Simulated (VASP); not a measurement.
# 1T-PtS2 monolayer and its bilayer

Aim: relax 1T-PtS2 monolayer, place its levels against the vacuum, then find how two sheets stack and bind.

Program: VASP 6.6.1. Level of theory: PBE with D3(BJ); plane waves and PAW (Pt, S), in the first sound run; inputs show where later runs differ. Results are calculated unless marked as measured.

## (1) Set-up

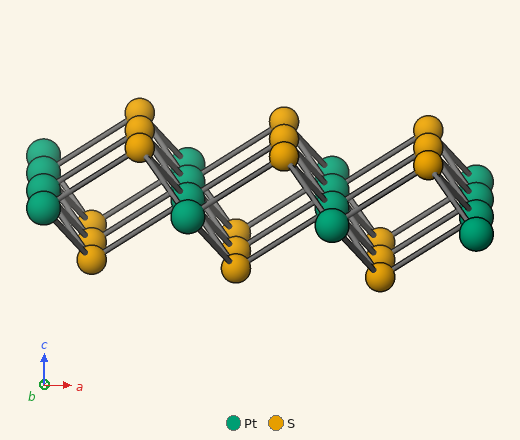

The starting structure, seen nearly edge on (platinum teal, sulfur orange). 3×3×1 cells are drawn. Some periodic images of atoms are drawn too.

The cell holds 3 atoms: 1 Pt and 2 S. Its edges and angles: a = 3.570 Å, b = 3.570 Å, c = 22.000 Å, α = 90.0°, β = 90.0°, γ = 120.0°. Vacuum lies along c.

Coordinates:

```xyz
3
Lattice="3.5700 0.0000 0.0000 -1.7850 3.0917 0.0000 0.0000 0.0000 22.0000" Properties=species:S:1:pos:R:3
Pt    0.0000    0.0000   11.0000
S     0.0000    2.0611    9.7000
S     1.7850    1.0306   12.3000
```

## (2) Relaxing the monolayer

The sheet's cell relaxes in its plane with the atoms, while the vacuum is kept.

Input file INCAR:

```
SYSTEM = PtS2
PREC = Normal
ENCUT = 350
EDIFF = 1E-06
NELM = 120
ISMEAR = 0
SIGMA = 0.03
LREAL = .FALSE.
ALGO = Normal
GGA = PE
IVDW = 12
NBANDS = 17
LASPH = .TRUE.
LORBIT = 11
LWAVE = .FALSE.
LCHARG = .FALSE.
KPAR = 4
IBRION = 2
NSW = 50
ISIF = 3
EDIFFG = -0.015
POTIM = 0.4
IDIPOL = 3
LDIPOL = .TRUE.
DIPOL = 0.5 0.5 0.5
LATTICE_CONSTRAINTS = .TRUE. .TRUE. .FALSE.
```

Input file POSCAR:

```
PtS2
1.0
    3.5700000000      0.0000000000      0.0000000000
   -1.7850000000      3.0917106915      0.0000000000
    0.0000000000      0.0000000000     22.0000000000
Pt S
1 2
Direct
    0.0000000000      0.0000000000      0.5000000000
    0.3333333333      0.6666666667      0.4409090909
    0.6666666667      0.3333333333      0.5590909091
```

Input file KPOINTS:

```
Automatic mesh
0
Gamma
12 12 1
0 0 0
```

The projector-augmented-wave data sets are Pt and S (PBE family, release 64).

Command:

```bash
mpirun -np 4 vasp_std
```

Output:

```text
[banner, memory and clock lines left out]
running    4 mpi-ranks, on    1 nodes
 distrk:  each k-point on    1 cores,    4 groups
 distr:  one band on    1 cores,    1 groups

 POSCAR found type information on POSCAR PtS
 POSCAR found :  2 types and       3 ions
 LDA part: xc-table for (Slater+PW92), standard interpolation
 POSCAR, INCAR and KPOINTS ok, starting setup
 FFT: planning ... GRIDC
 FFT: planning ... GRID_SOFT
 FFT: planning ... GRID
 WAVECAR not read
 entering main loop
       N       E                     dE             d eps       ncg     rms          rms(c)
DAV:   1     0.145847235659E+03    0.14585E+03   -0.62676E+03   654   0.697E+02
DAV:   2    -0.232153734547E+01   -0.14817E+03   -0.14117E+03   979   0.160E+02
DAV:   3    -0.164812326110E+02   -0.14160E+02   -0.14063E+02   793   0.624E+01
DAV:   4    -0.167410134599E+02   -0.25978E+00   -0.25947E+00   880   0.988E+00
DAV:   5    -0.167465189947E+02   -0.55055E-02   -0.55048E-02   912   0.136E+00    0.158E+01
DAV:   6    -0.156942035380E+02    0.10523E+01   -0.74635E+00   735   0.255E+01    0.107E+01
DAV:   7    -0.154416004979E+02    0.25260E+00   -0.19890E+00   718   0.141E+01    0.437E+00
DAV:   8    -0.154008579061E+02    0.40743E-01   -0.13412E-01   873   0.319E+00    0.100E+00
DAV:   9    -0.153947633577E+02    0.60945E-02   -0.27405E-02   801   0.151E+00    0.267E-01
DAV:  10    -0.153951045207E+02   -0.34116E-03   -0.23913E-03   901   0.324E-01    0.226E-01
DAV:  11    -0.153953172513E+02   -0.21273E-03   -0.56511E-04   814   0.221E-01    0.142E-01
DAV:  12    -0.153952901472E+02    0.27104E-04   -0.25859E-04   804   0.157E-01    0.136E-01
DAV:  13    -0.153952621074E+02    0.28040E-04   -0.51788E-05   898   0.399E-02    0.590E-02
DAV:  14    -0.153952597276E+02    0.23798E-05   -0.82664E-06   890   0.146E-02    0.316E-02
DAV:  15    -0.153952607807E+02   -0.10532E-05   -0.81631E-07   539   0.678E-03    0.236E-02
DAV:  16    -0.153952638371E+02   -0.30564E-05   -0.93158E-06   743   0.142E-02    0.550E-03
DAV:  17    -0.153952648013E+02   -0.96421E-06   -0.25189E-07   689   0.297E-03
   1 F= -.16201284E+02 E0= -.16201284E+02  d E =-.162013E+02
 curvature:   0.00 expect dE= 0.000E+00 dE for cont linesearch  0.000E+00
 trial: gam= 0.00000 g(F)=  0.642E-01 g(S)=  0.160E+00 ort = 0.000E+00 (trialstep = 0.100E+01)
 search vector abs. value=  0.224E+00
 bond charge predicted
       N       E                     dE             d eps       ncg     rms          rms(c)
DAV:   1    -0.158716674341E+02   -0.47640E+00   -0.19589E+01   713   0.324E+01    0.646E+00
DAV:   2    -0.154636935026E+02    0.40797E+00   -0.18640E+00   803   0.125E+01    0.322E+00
DAV:   3    -0.153802448429E+02    0.83449E-01   -0.17996E-01   795   0.370E+00    0.124E+00
DAV:   4    -0.153657622986E+02    0.14483E-01   -0.92977E-02   827   0.210E+00    0.573E-01
DAV:   5    -0.153658711155E+02   -0.10882E-03   -0.21351E-03   817   0.325E-01    0.382E-01
DAV:   6    -0.153661084825E+02   -0.23737E-03   -0.12198E-03   773   0.240E-01    0.122E-01
DAV:   7    -0.153661040203E+02    0.44623E-05   -0.18797E-04   846   0.138E-01    0.246E-02
DAV:   8    -0.153661075184E+02   -0.34981E-05   -0.37487E-05   816   0.397E-02    0.235E-02
DAV:   9    -0.153661092999E+02   -0.17816E-05   -0.44191E-06   894   0.128E-02    0.103E-02
DAV:  10    -0.153661089053E+02    0.39458E-06   -0.13460E-06   663   0.632E-03
   2 F= -.16234458E+02 E0= -.16234458E+02  d E =-.331739E-01
[...]
3 F= -.16270535E+02 E0= -.16270535E+02  d E =-.692510E-01
[...]
4 F= -.16275114E+02 E0= -.16275114E+02  d E =-.457873E-02
 ZBRENT: can't locate minimum, use default step
 trial-energy change:   -0.004579  1 .order   -0.004581   -0.005218   -0.003944
 step:   3.6748(harm=  3.7624)  dis= 0.03571  next Energy=   -16.281219 (dE=-0.107E-01)
 bond charge predicted
       N       E                     dE             d eps       ncg     rms          rms(c)
DAV:   1    -0.154665715492E+02   -0.31202E-01   -0.18133E+00   652   0.845E+00    0.118E+00
DAV:   2    -0.154524500776E+02    0.14121E-01   -0.13619E-01   777   0.298E+00    0.662E-01
DAV:   3    -0.154502395837E+02    0.22105E-02   -0.60904E-03   816   0.590E-01    0.318E-01
DAV:   4    -0.154491355954E+02    0.11040E-02   -0.55281E-03   816   0.429E-01    0.137E-01
DAV:   5    -0.154491400838E+02   -0.44885E-05   -0.10865E-04   821   0.718E-02    0.102E-01
DAV:   6    -0.154491345018E+02    0.55821E-05   -0.66016E-05   792   0.470E-02    0.161E-02
DAV:   7    -0.154491354701E+02   -0.96835E-06   -0.48844E-06   848   0.135E-02
   5 F= -.16281138E+02 E0= -.16281138E+02  d E =-.106029E-01
 curvature:  -1.92 expect dE=-0.352E-04 dE for cont linesearch -0.316E-05
 trial: gam=-0.02098 g(F)=  0.192E-06 g(S)=  0.181E-04 ort = 0.978E-04 (trialstep = 0.147E+01)
 search vector abs. value=  0.168E-04
 reached required accuracy - stopping structural energy minimisation
```

Wall time 29 s (4 MPI ranks of AMD EPYC 7R43, shared host); peak memory 0.68 GiB.

The logs omit lines about the potential files and the build; timing stands in the text.

From OUTCAR (step 2):

```text
ion  position               nearest neighbor table
   1  0.000  0.000  0.500-   2 2.44   3 2.44   2 2.44   3 2.44   3 2.44   2 2.44
   2  0.333  0.667  0.441-   1 2.44   1 2.44   1 2.44
   3  0.667  0.333  0.559-   1 2.44   1 2.44   1 2.44

  LATTYP: Found a hexagonal cell.
 ALAT       =     3.5700000000
 C/A-ratio  =     6.1624649860

 Subroutine GETGRP returns: Found 12 space group operations
 (whereof 12 operations were pure point group operations)

The static configuration has the point symmetry D_3d.

 Found     19 irreducible k-points:

   k-points           NKPTS =     19   k-points in BZ     NKDIM =     19   number of bands    NBANDS=     17

   dimension x,y,z NGX =    16 NGY =   16 NGZ =  108
   dimension x,y,z NGXF=    32 NGYF=   32 NGZF=  216

   ENCUT  =  350.0 eV  25.72 Ry    5.07 a.u.   5.45  5.45 33.56*2*pi/ulx,y,z

   NELECT =      22.0000    total number of electrons

 k-points in reciprocal lattice and weights: Automatic mesh
   0.00000000  0.00000000  0.00000000       0.007
   0.08333333  0.00000000  0.00000000       0.042
   0.16666667  0.00000000  0.00000000       0.042
   0.25000000  0.00000000  0.00000000       0.042
   0.33333333  0.00000000  0.00000000       0.042
   0.41666667  0.00000000  0.00000000       0.042
   0.50000000  0.00000000  0.00000000       0.021
   0.08333333  0.08333333  0.00000000       0.042
   0.16666667  0.08333333  0.00000000       0.083
[...]
0.33333333  0.25000000  0.00000000       0.083
   0.33333333  0.33333333  0.00000000       0.014

 Edisp (eV)   -0.83974

 dipolmoment           0.000000      0.000000      0.000000 electrons x Angstroem

 average (electrostatic) potential at core
       1 -77.7117       2 -94.6962       3 -94.6962

 E-fermi :  -3.3761

 k-point     1 :       0.0000    0.0000    0.0000
  band No.  band energies     occupation
    ...
      7      -6.4003      2.00000
      8      -4.3503      2.00000
      9      -4.2288      2.00000
     10      -3.7367      2.00000
     11      -3.7367      2.00000
     12      -0.2486      0.00000
     13      -0.2486      0.00000
     14       1.9446      0.00000
     15       2.3176      0.00000
     16       2.7844      0.00000
    ...

 k-point     2 :       0.0833    0.0000    0.0000
  band No.  band energies     occupation
    ...
      7      -6.4725      2.00000
      8      -4.7239      2.00000
      9      -4.0938      2.00000
     10      -3.6922      2.00000
     11      -3.5834      2.00000
     12      -0.6795      0.00000
     13      -0.3672      0.00000
     14       2.1486      0.00000
     15       2.4930      0.00000
     16       2.9589      0.00000
    ...

 k-point     3 :       0.1667    0.0000    0.0000
  band No.  band energies     occupation
    ...
      7      -6.6159      2.00000
      8      -5.2478      2.00000
      9      -3.8259      2.00000
     10      -3.6671      2.00000
     11      -3.5260      2.00000
     12      -1.4280      0.00000
     13      -0.5887      0.00000
     14       2.6274      0.00000
     15       2.8437      0.00000
     16       3.3305      0.00000
    ...

 Edisp (eV)   -0.83200

  Total       0.02656     0.02656    -0.09312     0.00000     0.00000    -0.00000
  in kB       0.17891     0.17891    -0.62734     0.00000     0.00000    -0.00000
  external pressure =       -0.09 kB  Pullay stress =        0.00 kB

  energy-cutoff  :      350.00
  volume of cell :      237.83
      direct lattice vectors                 reciprocal lattice vectors
     3.533116205 -0.000000000  0.000000000     0.283036261  0.163411061  0.000000000
    -1.766558103  3.059768388  0.000000000     0.000000000  0.326822123  0.000000000
     0.000000000  0.000000000 22.000000000     0.000000000  0.000000000  0.045454545

 POSITION                                       TOTAL-FORCE (eV/Angst)
 -----------------------------------------------------------------------------------
      0.00000      0.00000     11.00000         0.000000      0.000000     -0.000000
     -0.00000      2.03985      9.75660         0.000000      0.000000     -0.001576
      1.76656      1.01992     12.24340        -0.000000      0.000000      0.001576
 -----------------------------------------------------------------------------------
    total drift:                               -0.000000      0.000000      0.000000

  FREE ENERGIE OF THE ION-ELECTRON SYSTEM (eV)
  ---------------------------------------------------
  free  energy   TOTEN  =       -16.2811380125 eV

  energy  without entropy=      -16.2811380125  energy(sigma->0) =      -16.28113801

 reached required accuracy - stopping structural energy minimisation

 vacuum level on the upper side and lower side of the slab         2.491         2.491

 total charge
# of ion       s       p       d       tot
------------------------------------------
    1        0.696   0.787   7.971   9.454
    2        1.359   2.281   0.000   3.640
    3        1.359   2.281   0.000   3.640
--------------------------------------------------
tot          3.413   5.349   7.971  16.733

[... 3 further parts left out ...]
```

The gap is read on the k-mesh alone, so it is an upper bound where the band edges lie off the mesh. The run keeps the 12 symmetry operations of its start, so it cannot find a distortion of lower symmetry.

Step by step:

```csv
step,energy less that of the first step (eV),largest force (eV/Å),pressure (GPa),volume (Å³)
1,0.0000,0.9118,-1.64,242.82
2,-0.0332,0.3278,1.31,227.49
3,-0.0693,0.2320,-0.04,233.66
4,-0.0738,0.1741,-0.03,234.70
5,-0.0799,0.0016,-0.01,237.83
```

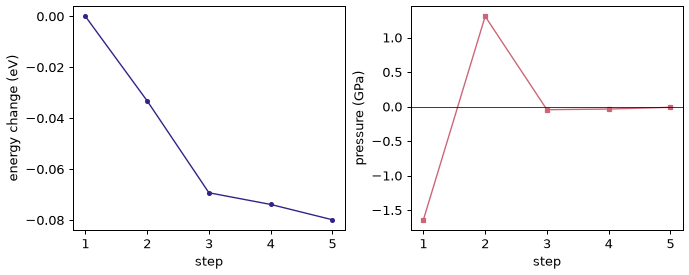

Energy and pressure along the relaxation.

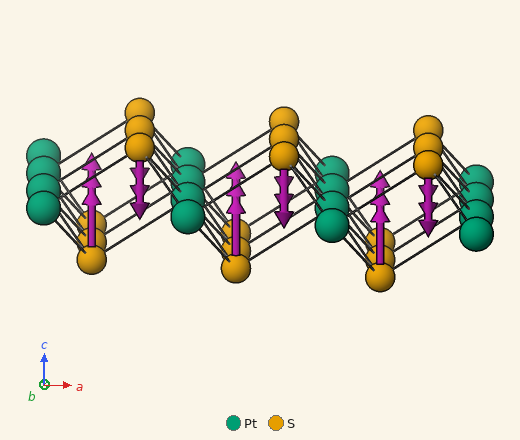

Displacements in the relaxation, exaggerated, measured against the changing cell; the longest in the cell stands for 0.06 Å. 3×3×1 cells are drawn. Some periodic images of atoms are drawn too.

```csv
cell as run,before,after,change
a (Å),3.570,3.533,-1.0 %
b (Å),3.570,3.533,-1.0 %
```

The atoms that moved most (Å, along periodic axes as changes of fractional coordinates times the final cell, across vacuum about the mean position):

```csv
atom,dx,dy,dz,length
S2,0.000,0.000,0.057,0.057
S3,0.000,0.000,-0.057,0.057
```

The relaxed structure:

```cif
data_structure
_symmetry_space_group_name_H-M 'P 1'
_symmetry_Int_Tables_number 1
_cell_length_a 3.5331
_cell_length_b 3.5331
_cell_length_c 22.0000
_cell_angle_alpha 90.000
_cell_angle_beta 90.000
_cell_angle_gamma 120.000
_cell_volume 237.83
loop_
_atom_site_label
_atom_site_type_symbol
_atom_site_fract_x
_atom_site_fract_y
_atom_site_fract_z
_atom_site_occupancy
Pt1 Pt 0.00000 0.00000 0.50000 1
S2 S 0.33333 0.66667 0.44348 1
S3 S 0.66667 0.33333 0.55652 1
```

This step gave:

```yaml
electronic_cycles: 52
electrons: 22
free_energy_toten: -16.28 eV
fermi_energy: -3.376 eV
metallic: no
dipole_moment: 0, 0, 0 e·Å
gap_on_the_k_mesh: 1.836 eV
least_direct_gap_on_the_k_mesh: 1.987 eV
```

The run ended after 5 ionic steps, 0.080 eV below its first step, once forces and stress met EDIFFG = -0.015.

## (3) A second relaxation

The plane waves were chosen for the start cell, so the relaxation is repeated from its end.

Edit INCAR of step 2 so:

```diff
@@ -18,3 +18,3 @@
 IBRION = 2
-NSW = 50
+NSW = 30
 ISIF = 3
```

Input file POSCAR:

```
PtS2
1.0
    3.5331162050      0.0000000000      0.0000000000
   -1.7665581025      3.0597683881      0.0000000000
    0.0000000000      0.0000000000     22.0000000000
Pt S
1 2
Direct
    0.0000000000      0.0000000000      0.5000000000
    0.3333333333      0.6666666667      0.4434817369
    0.6666666667      0.3333333333      0.5565182631
```

KPOINTS is that of step 2.

Command:

```bash
mpirun -np 4 vasp_std
```

Output:

```text
[... set-up lines as in an earlier step ...]
 entering main loop
       N       E                     dE             d eps       ncg     rms          rms(c)
DAV:   1     0.148123504440E+03    0.14812E+03   -0.63533E+03   654   0.703E+02
DAV:   2    -0.189343938104E+01   -0.15002E+03   -0.14228E+03   923   0.164E+02
DAV:   3    -0.165544653080E+02   -0.14661E+02   -0.14552E+02   841   0.634E+01
DAV:   4    -0.168145337369E+02   -0.26007E+00   -0.25971E+00   864   0.978E+00
DAV:   5    -0.168201412778E+02   -0.56075E-02   -0.56038E-02   945   0.136E+00    0.177E+01
DAV:   6    -0.156820765903E+02    0.11381E+01   -0.74325E+00   719   0.252E+01    0.114E+01
DAV:   7    -0.155111294890E+02    0.17095E+00   -0.19905E+00   690   0.140E+01    0.458E+00
DAV:   8    -0.154518132507E+02    0.59316E-01   -0.14011E-01   864   0.369E+00    0.988E-01
DAV:   9    -0.154468121969E+02    0.50011E-02   -0.31918E-02   811   0.156E+00    0.263E-01
DAV:  10    -0.154470854053E+02   -0.27321E-03   -0.21296E-03   818   0.318E-01    0.286E-01
DAV:  11    -0.154470939972E+02   -0.85919E-05   -0.71061E-05   824   0.715E-02    0.267E-01
DAV:  12    -0.154471381383E+02   -0.44141E-04   -0.13802E-04   825   0.582E-02    0.365E-01
DAV:  13    -0.154478071548E+02   -0.66902E-03   -0.36447E-03   812   0.294E-01    0.598E-01
DAV:  14    -0.154473892050E+02    0.41795E-03   -0.70221E-04   765   0.140E-01    0.251E-01
DAV:  15    -0.154473414548E+02    0.47750E-04   -0.69652E-05   875   0.429E-02    0.160E-01
DAV:  16    -0.154473211943E+02    0.20261E-04   -0.43995E-05   871   0.321E-02    0.719E-02
DAV:  17    -0.154473242753E+02   -0.30811E-05   -0.18145E-05   796   0.212E-02    0.178E-02
DAV:  18    -0.154473274143E+02   -0.31390E-05   -0.19522E-06   683   0.750E-03    0.214E-03
DAV:  19    -0.154473297058E+02   -0.22915E-05   -0.48910E-07   637   0.414E-03    0.742E-03
DAV:  20    -0.154473309376E+02   -0.12318E-05   -0.13588E-07   658   0.221E-03    0.242E-03
DAV:  21    -0.154473314645E+02   -0.52695E-06   -0.23769E-07   656   0.258E-03
   1 F= -.16279334E+02 E0= -.16279334E+02  d E =-.162793E+02
 curvature:   0.00 expect dE= 0.000E+00 dE for cont linesearch  0.000E+00
 trial: gam= 0.00000 g(F)=  0.214E-06 g(S)=  0.727E-05 ort = 0.000E+00 (trialstep = 0.100E+01)
 search vector abs. value=  0.748E-05
 reached required accuracy - stopping structural energy minimisation
```

It took 12 s on 4 MPI ranks; peak memory 0.68 GiB.

Parts of OUTCAR (step 3):

```text
  LATTYP: Found a hexagonal cell.
 ALAT       =     3.5331162050
 C/A-ratio  =     6.2267977399

The static configuration has the point symmetry D_3d.

 Found     19 irreducible k-points:

   ENCUT  =  350.0 eV  25.72 Ry    5.07 a.u.   5.39  5.39 33.56*2*pi/ulx,y,z

   NELECT =      22.0000    total number of electrons

 E-fermi :  -3.3837

 k-point     1 :       0.0000    0.0000    0.0000
  band No.  band energies     occupation
    ...
      7      -6.4066      2.00000
      8      -4.3565      2.00000
      9      -4.2347      2.00000
     10      -3.7431      2.00000
     11      -3.7431      2.00000
     12      -0.2548      0.00000
     13      -0.2548      0.00000
     14       1.9208      0.00000
     15       2.2887      0.00000
     16       2.7585      0.00000
    ...

 k-point     2 :       0.0833    0.0000    0.0000
  band No.  band energies     occupation
    ...
      7      -6.4787      2.00000
      8      -4.7302      2.00000
      9      -4.0998      2.00000
     10      -3.6985      2.00000
     11      -3.5896      2.00000
     12      -0.6856      0.00000
     13      -0.3733      0.00000
     14       2.1219      0.00000
     15       2.4554      0.00000
     16       2.9774      0.00000
    ...

 Edisp (eV)   -0.83200

  Total       0.01681     0.01681    -0.08741    -0.00000     0.00000    -0.00000
  in kB       0.11321     0.11321    -0.58886    -0.00000     0.00000    -0.00000
  external pressure =       -0.12 kB  Pullay stress =        0.00 kB

  energy-cutoff  :      350.00
  volume of cell :      237.83
      direct lattice vectors                 reciprocal lattice vectors
     3.533116205  0.000000000  0.000000000     0.283036261  0.163411061  0.000000000
    -1.766558102  3.059768388  0.000000000     0.000000000  0.326822123  0.000000000
     0.000000000  0.000000000 22.000000000     0.000000000  0.000000000  0.045454545

 POSITION                                       TOTAL-FORCE (eV/Angst)
 -----------------------------------------------------------------------------------
      0.00000      0.00000     11.00000         0.000000      0.000000      0.000000
     -0.00000      2.03985      9.75660        -0.000000      0.000000     -0.001667
      1.76656      1.01992     12.24340         0.000000      0.000000      0.001667
 -----------------------------------------------------------------------------------
    total drift:                                0.000000      0.000000     -0.000000

  FREE ENERGIE OF THE ION-ELECTRON SYSTEM (eV)
  ---------------------------------------------------
  free  energy   TOTEN  =       -16.2793340070 eV

  energy  without entropy=      -16.2793340070  energy(sigma->0) =      -16.27933401

 vacuum level on the upper side and lower side of the slab         2.560         2.560

 total charge
# of ion       s       p       d       tot
------------------------------------------
    1        0.696   0.787   7.971   9.453
    2        1.359   2.281   0.000   3.640
    3        1.359   2.281   0.000   3.640
--------------------------------------------------
tot          3.413   5.349   7.971  16.733

[... 6 parts as in an earlier step ...]

[... 6 further parts left out ...]
```

CONTCAR:

```
PtS2
   1.00000000000000
     3.5331162049999998    0.0000000000000000    0.0000000000000000
    -1.7665581024999999    3.0597683881000002    0.0000000000000000
     0.0000000000000000    0.0000000000000000   22.0000000000000000
  Pt              S
     1     2
Direct
     0.0000000000000000    0.0000000000000000    0.5000000000000000
     0.3333333332999970    0.6666666667000030    0.4434817368999973
     0.6666666667000030    0.3333333332999970    0.5565182631000027
```

Little changed from the start: no atom moved by 0.005 Å and no cell edge by 0.1 %.

This step gave:

```
electronic cycles              : 21
Fermi energy                   : -3.384 eV
least direct gap on the k-mesh : 1.988 eV
```

The start already met the threshold, so nothing moved.

(Part 1 of 5 ends here.)

[Lines on the potential files, build, host, timing and source positions are cut from VASP's logs without a mark.]

[Logs are printed without paths, hosts, clocks, repeated set-up lines and the standing remarks that a program may print on its own settings, such as how far it seeks lower states.]

[Hosts, paths, dates, database ids (printed as entryN), source tags and the programs' standing remarks are cut or masked in the printed files.]

[Runs that stopped without an error message from VASP are left out.]

[In band tables of VASP the shares of atoms and orbitals are scaled to a sum of 1 inside the atoms' spheres.]
